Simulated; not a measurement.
# Phonon calculation of Sn$_{2}$Pb$_{3}$S$_{5}$

Sn$_{2}$Pb$_{3}$S$_{5}$ (R-3m, 10 atoms in the cell), computed with DFT PBE, scalar-relativistic, plane waves, PAW.

The structure was made by a generator, so it may or may not be a known phase. The run did not end well.

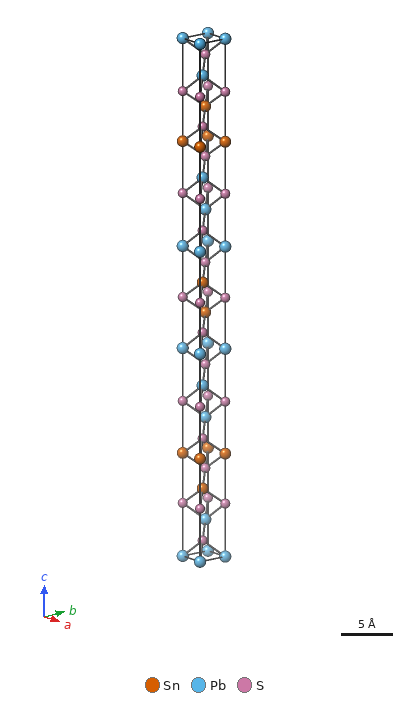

*The structure (ball-and-stick view of the cell 3 times as large as that of the calculation, set on its symmetry axes, seen slightly off an axis). An atom can appear more than once, as a periodic image.*

### Input file
```yaml
crystal:
  lattice:
    - [2.1024974659, 1.2138774779, 17.1690857228]
    - [-2.1024974659, 1.2138774779, 17.1690857228]
    - [0.0, -2.4277549558, 17.1690857228]
  atoms:
    - { symbol: Sn, position: [0.1989261519, 0.1989261519, 0.1989261519] }
    - { symbol: Sn, position: [0.8010738481, 0.8010738481, 0.8010738481] }
    - { symbol: Pb, position: [0.5986094188, 0.5986094188, 0.5986094188] }
    - { symbol: Pb, position: [0.0, 0.0, 0.0] }
    - { symbol: Pb, position: [0.4013905812, 0.4013905812, 0.4013905812] }
    - { symbol: S, position: [0.8976336776, 0.8976336776, 0.8976336776] }
    - { symbol: S, position: [0.2992699305, 0.2992699305, 0.2992699305] }
    - { symbol: S, position: [0.7007300695, 0.7007300695, 0.7007300695] }
    - { symbol: S, position: [0.1023663224, 0.1023663224, 0.1023663224] }
    - { symbol: S, position: [0.5, 0.5, 0.5] }
basis:
  ecutwfc: 420
kpoints:
  mp_grid: { grid: [12, 12, 12] }
hamiltonian:
  xc: pbe
scf:
  occupations: { method: gaussian, width: 0.1 }
output:
  eigenvalues: true
phonons:
  method: dfpt
  eigenvectors: true
```

Machine: 4 threads of Arm Neoverse V1, 24 GiB of memory available, shared host.

Command:
```bash
dft run input.yaml --threads 4 --pin off --max-ram 8192MiB --backend cpu --events-out ev --progress --plain --runs-dir out
```

### Log
```
Engine: dft, aarch64-unknown-linux-gnu
Pseudopotentials: kind: paw
Pseudopotential: Sn, paw, valence charge 14, recommended cutoff 420 eV (normal), Sn.paw
Pseudopotential: Pb, paw, valence charge 14, recommended cutoff 420 eV (normal), Pb.paw
Pseudopotential: S, paw, valence charge 6, recommended cutoff 420 eV (normal), S.paw
Functional definition: PBE
  parameter kappa = 0.804
  parameter beta = 0.06672455060314922
  exchange = pbe_x(kappa = kappa, mu = beta*pi^2/3)
  correlation = pbe_c(beta = beta)
Crystal: 10 atoms, lattice volume = 262.911 Å³
Basis set: ecut = 420 eV, 5043 PW (Γ), exchange–correlation on 240×240×240 points (8 copies of the dense FFT grid, shifted against one another)
Bands: 60, of which v1, the nominal top of the filled ones, is band 50 counted from 1 (49 counted from 0)
Symmetry: 12 space group operations
k-points: 476 of 1728 (irreducible under 2 space group operations, time reversal used)
Non-local potential: Sn, projectors of the file, l = 0: 2, l = 1: 2, l = 2: 2, l = 3: 2
Non-local potential: Pb, projectors of the file, l = 0: 2, l = 1: 2, l = 2: 2, l = 3: 2
Non-local potential: S, projectors of the file, l = 0: 2, l = 1: 2, l = 2: 2
PAW form: soft (Blöchl's): semilocal exchange-correlation on the pseudo side does not see the compensation charge
PAW one-centre angular grid: Sn, 590 points (default); XC on 64 Gauss nodes
PAW one-centre angular grid: Pb, 590 points (default); XC on 64 Gauss nodes
PAW one-centre angular grid: S, 110 points (default); XC on 64 Gauss nodes
Initial density: superposition of atomic densities (neutral atoms: chi_scale 0, normalization atom), corrected by the library's trained network
Initial wavefunctions: pseudopotential atomic-orbital guess
Functional: x = pbe(κ = 0.804, μ = 0.2195149727645171), c = pbe(β = 0.06672455060314922)
SCF iter   1: F=—  HF=-52282.877044 eV  |F-HF|=—  |Δ(HF+E_count)|=         —  Δρ=1.08e-3  dr2=9.38e-3  ethr=1.77e-3  ⟨swp⟩=7.6  Hψ=120853  notcnv=0
preconditioner: auto → Kerker (q_TF=auto, 2.322 Å⁻¹)  [metal: Δε(μ)=0.050 eV  Ē_g=14.760 eV  σ=0.100 eV  W_gap=0.27  n_scr=60 (ndim 8)  ℏωp=22.9 eV  f_vac=0.001  D(μ)=0.12/eV (n_scr^D=0)]
SCF iter   2: F=—  HF=-52282.874090 eV  |F-HF|=—  |Δ(HF+E_count)|=   2.95e-3  Δρ=6.93e-4  dr2=3.98e-3  ethr=9.38e-6  ⟨swp⟩=2.0  Hψ=56586  notcnv=0  defer=2
SCF iter   3: F=—  HF=-52282.874120 eV  |F-HF|=—  |Δ(HF+E_count)|=   3.01e-5  Δρ=2.85e-4  dr2=9.27e-4  ethr=3.98e-6  ⟨swp⟩=2.2  Hψ=37251  notcnv=0  defer=2
SCF iter   4: F=—  HF=-52282.874037 eV  |F-HF|=—  |Δ(HF+E_count)|=   8.36e-5  Δρ=1.55e-4  dr2=5.21e-4  ethr=9.27e-7  ⟨swp⟩=1.0  Hψ=26835  notcnv=0  defer=2
SCF iter   5: F=—  HF=-52282.874007 eV  |F-HF|=—  |Δ(HF+E_count)|=   2.98e-5  Δρ=5.71e-5  dr2=1.94e-4  ethr=5.21e-7  ⟨swp⟩=1.0  Hψ=26848  notcnv=0  defer=2
SCF iter   6: F=—  HF=-52282.873995 eV  |F-HF|=—  |Δ(HF+E_count)|=   1.22e-5  Δρ=3.68e-5  dr2=3.67e-5  ethr=1.94e-7  ⟨swp⟩=1.4  Hψ=27112  notcnv=0  defer=2
SCF iter   7: F=—  HF=-52282.873989 eV  |F-HF|=—  |Δ(HF+E_count)|=   5.17e-6  Δρ=1.60e-5  dr2=2.83e-6  ethr=3.67e-8  ⟨swp⟩=1.5  Hψ=27301  notcnv=0  defer=2
SCF iter   8: F=—  HF=-52282.873751 eV  |F-HF|=—  |Δ(HF+E_count)|=   2.38e-4  Δρ=7.64e-6  dr2=2.67e-7  ethr=2.83e-9  ⟨swp⟩=2.0  Hψ=34186  notcnv=0  defer=2
SCF iter   9: F=—  HF=-52282.873751 eV  |F-HF|=—  |Δ(HF+E_count)|=   8.34e-8  Δρ=1.96e-6  dr2=1.87e-8  ethr=2.67e-10  ⟨swp⟩=2.0  Hψ=50640  notcnv=0  defer=2
SCF iter  10: F=—  HF=-52282.873751 eV  |F-HF|=—  |Δ(HF+E_count)|=   6.86e-9  Δρ=6.46e-7  dr2=2.40e-9  ethr=1.87e-11  ⟨swp⟩=2.0  Hψ=50641  notcnv=0  defer=2
SCF iter  11: F=—  HF=-52282.873751 eV  |F-HF|=—  |Δ(HF+E_count)|=  3.71e-10  Δρ=2.84e-7  dr2=4.33e-10  ethr=2.40e-12  ⟨swp⟩=2.0  Hψ=50641  notcnv=0  defer=2
SCF iter  12: F=—  HF=-52282.873751 eV  |F-HF|=—  |Δ(HF+E_count)|=  1.46e-11  Δρ=8.84e-8  dr2=8.72e-11  ethr=1.00e-12  ⟨swp⟩=2.0  Hψ=50591  notcnv=0  defer=2
SCF iter  13: F=—  HF=-52282.873751 eV  |F-HF|=—  |Δ(HF+E_count)|=  7.28e-12  Δρ=4.15e-8  dr2=1.64e-11  ethr=1.00e-12  ⟨swp⟩=1.0  Hψ=26835  notcnv=0  defer=2
SCF iter  14: F=-52282.873751 eV  HF=-52282.873751 eV  |F-HF|=0.00e0  |Δ(HF+E_count)|=  7.28e-12  Δρ=1.81e-8  dr2=1.61e-12  ethr=1.00e-12  ⟨swp⟩=11.5  Hψ=148553  notcnv=0
SCF 1 converged in 14 iterations: F = -52282.873751 eV  dr2 = 1.61e-12
  greatest PAW one-centre occupation: 0.992 electrons in one spin orbital (limit 2), on the Sn atom at site 1 (counted from 0), in its partial waves of l = 2
```

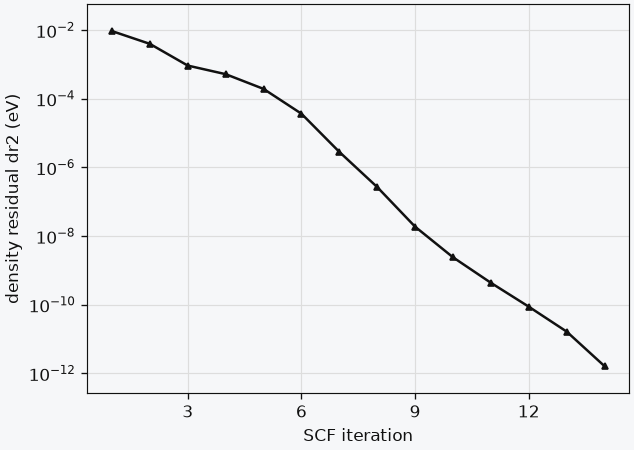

*Convergence of the self-consistent field: density residual dr2 against the SCF iteration.*

The run ended after 14 iterations.

```
Step stopped at a memory limit. What follows is not a result of the run: it is the report of the last solve that finished, which converged after 14 SCF iterations.
Free energy (F): -52282.873751 eV
Harris-Foulkes:  -52282.873751 eV  (|F-HF|=0.00e0)
Internal energy: -52282.873132 eV  (E = F + TS)
E sigma→0 (E₀):  -52282.873442 eV
Entropy (-TS):   -0.000619 eV (-0.062 meV/atom)
Fermi energy:    8.275641 eV
--- Per-component energies (eV) ---
  E_band       = -408.976150
  E_kinetic    = 1758.718388
  E_local      = -5934.718924  (includes V_loc(G=0)·N_el)
  E_nonlocal   = 1126.349194
  E_hartree    = 2689.942539
  E_xc         = -1915.008339
  E_vxc        = -1027.334497  (∫ρ·V_xc dr)
  E_paw        = -42474.293913  (= ΣΔE_a)
  E_vpaw       = -1711.875534  (= ΣTr[D̂ρ^β])
  E_aug_tail   = 0.000151  (compensation charges beyond the density's cutoff)
  E_ewald      = -7533.862229
  E_smearing   = -0.000619  (= −TS)
  E_closure    = -0.000000  (closes the sum)
  Σ components = -52282.873751   (vs F -52282.873751, Δ=0.00e0)
--- Band table (eV; the first three rows and the last of 476) ---
  k-point 0: bands = ["-13.4205", "-13.4196", "-13.4159", "-13.4159", "-13.4153", "-13.4153", "-13.4100", "-13.4100", "-13.4048", "-13.4048", "-8.9015", "-8.9015", "-8.8954", "-8.8954", "-8.8894", "-8.8894", "-8.8867", "-8.8856", "-8.8820", "-8.8698", "-8.8698", "-8.8627", "-8.8627", "-8.8493", "-8.8493", "-5.4451", "-5.1442", "-5.1350", "-4.5061", "-4.4601", "-0.5383", "0.0185", "1.2003", "1.4458", "2.7338", "5.7753", "5.7753", "5.8322", "5.8982", "5.8982", "5.9109", "5.9109", "6.0640", "6.0640", "6.2029", "6.2029", "6.6111", "6.6332", "7.5967", "7.8174", "8.7559", "9.1261", "9.8974", "9.8974", "10.1816", "10.1816", "10.8761", "10.9895", "11.4747", "11.4747"]
  k-point 1: bands = ["-13.4201", "-13.4195", "-13.4167", "-13.4152", "-13.4150", "-13.4146", "-13.4108", "-13.4097", "-13.4054", "-13.4047", "-8.9055", "-8.8983", "-8.8978", "-8.8923", "-8.8905", "-8.8863", "-8.8850", "-8.8842", "-8.8811", "-8.8725", "-8.8713", "-8.8644", "-8.8627", "-8.8523", "-8.8490", "-5.3956", "-5.1099", "-5.0761", "-4.4776", "-4.4179", "-0.4964", "0.0497", "1.1256", "1.4123", "2.5481", "5.4264", "5.5623", "5.6001", "5.7407", "5.8133", "5.8421", "5.8644", "5.8699", "6.0689", "6.0773", "6.2211", "6.8232", "6.9533", "7.4317", "7.8126", "8.7704", "9.0173", "9.9302", "10.1512", "10.4371", "10.4909", "10.5816", "10.9026", "11.1322", "11.6717"]
  k-point 2: bands = ["-13.4202", "-13.4193", "-13.4186", "-13.4150", "-13.4135", "-13.4122", "-13.4118", "-13.4079", "-13.4066", "-13.4043", "-8.9187", "-8.9062", "-8.8935", "-8.8901", "-8.8877", "-8.8841", "-8.8817", "-8.8783", "-8.8780", "-8.8743", "-8.8738", "-8.8644", "-8.8629", "-8.8580", "-8.8482", "-5.2510", "-4.9935", "-4.9240", "-4.3952", "-4.3059", "-0.3798", "0.1146", "0.9060", "1.3142", "2.1210", "4.6901", "5.1214", "5.2352", "5.3066", "5.4127", "5.5544", "5.7255", "5.7968", "6.0446", "6.2096", "6.5178", "6.5738", "6.9297", "7.1518", "7.5115", "9.1236", "9.8080", "9.9188", "10.0512", "10.1325", "10.7698", "10.9819", "11.0126", "11.3663", "11.7898"]
  k-point 475: bands = ["-13.4205", "-13.4196", "-13.4159", "-13.4159", "-13.4153", "-13.4153", "-13.4100", "-13.4100", "-13.4048", "-13.4048", "-8.9015", "-8.9015", "-8.8954", "-8.8954", "-8.8894", "-8.8894", "-8.8867", "-8.8856", "-8.8820", "-8.8698", "-8.8698", "-8.8627", "-8.8627", "-8.8493", "-8.8493", "-5.3687", "-5.3626", "-4.8186", "-4.8048", "-4.3336", "-0.6141", "0.2477", "0.8013", "1.7556", "2.6582", "5.7763", "5.7763", "5.8750", "5.8750", "5.9467", "5.9467", "6.0436", "6.0436", "6.0551", "6.1170", "6.2100", "6.2100", "7.1686", "7.1844", "8.2092", "8.3013", "9.7544", "9.7933", "9.7933", "9.9177", "10.6427", "10.6427", "10.6656", "10.6656", "12.0701"]
End of that report.
Error: memory limit exceeded: the `dfpt response` phase needs 9.36 GiB against the run's memory maximum of 8.00 GiB; largest carriers: scf state 2.20 GiB, retained responses 1.90 GiB, fixed right-hand sides 1.83 GiB, response scratch 1.03 GiB, ion tables 0.56 GiB; this run sums exchange and correlation at basis.xc_grid: 2, the cube of that many points for each of the dense grid. On files that bring a core charge, response scratch and ion tables hold fields on all of them; on others response scratch grows little with them; f_xc linearisation point stands on all of them where there is room: a lower basis.xc_grid, in every deck of a series, takes less, down to 1, the dense grid itself (not on a resume, whose deck is fixed; beside a core charge retained responses take more at 1), and moves the response's figures (dielectric, § Limitations, phonons.method, § Limitations, and basis.xc_grid in the input reference give some figures); where the plan of --dry-run lists this phase it prices a typed number (where the key is left out runs that use forces, runs that use the stress, dielectric runs by a finite field, finite-displacement phonons, runs of phonons.displacement_patterns under a GGA or a meta-GGA, phonons by method: dfpt, dielectric runs by the response, runs on support functions, runs on PAW files under a meta-GGA or a hybrid on one, runs at kind: all_electron or under a hybrid on a GGA, runs under a text's formulas of a gradient, and runs on PAW files that evaluate rPW86 or Becke's exchange or LYP's correlation can take a finer level, which can go by the root key accuracy; a number is taken as typed); with basis.ecutrho_ratio left out a phonons.method: dfpt run under a GGA can take a denser grid at level 1, and more memory; wavefunction blocks cannot be spilled: a `phonons` calculation is not among those that spill (`scf`, `evaluate`, and `md` and `relax` at a fixed cell)
with nothing else changed it takes a maximum of at least 9.36 GiB, with nothing to spare, and 10.30 GiB leaves up to a tenth: --max-ram 10.30GiB where that set the maximum, else more of the term that did, and with no share typed, where 10.30 GiB is over 0.88 of the host's memory or its container's limit, a share of 0.88 or more that holds the maximum too (--max-ram-frac F), where one does; The budget is ten elevenths of this run's memory maximum, which was set by `override`, `--max-ram`. Only more of that lifts it, as far as the next of its terms, where there is one: `probe`, the memory found free on the host or within its container's limit (plus what this process already holds); `hard-limit-fraction`, `--max-ram-frac`'s share of the host's memory or its container's limit, at most the whole. Or run on fewer --threads (every phase holds memory for each worker), or reduce the deck (k-points, bands, cutoff, basis.xc_grid; a resume cannot: its deck is fixed); --dry-run prints the memory plan (there is none under scf.eigensolver.kind: dense, nor of a phonons: deck that is refused for the q-mesh of its integrals; under relax.cell it leaves out what runs after the relaxation; the manual's page Python interface lists what else it leaves out, under The engine at run.memory_plan())
```

### Outcome

```json
{"quantity": "outcome", "value": "ended with an error"}
{"quantity": "space group (tolerance 0.01 Å)", "value": "R-3m (166)"}
{"quantity": "wall time", "value": "3.9 min (CPU time 15 min)"}
{"quantity": "peak memory", "value": "5.2 GiB"}
```

The run ended with an error: “memory limit exceeded: the `dfpt response` phase needs 9.36 GiB against the run's memory maximum of 8.00 GiB; largest carriers: scf state 2.20 GiB, retained responses 1.90 GiB, fixed right-hand sides 1.83 GiB, response scratch 1.03 GiB, ion tables 0.56 GiB; this run sums exchange and correlation at basis.xc_grid: 2, the cube of that many points for each of the dense grid …”
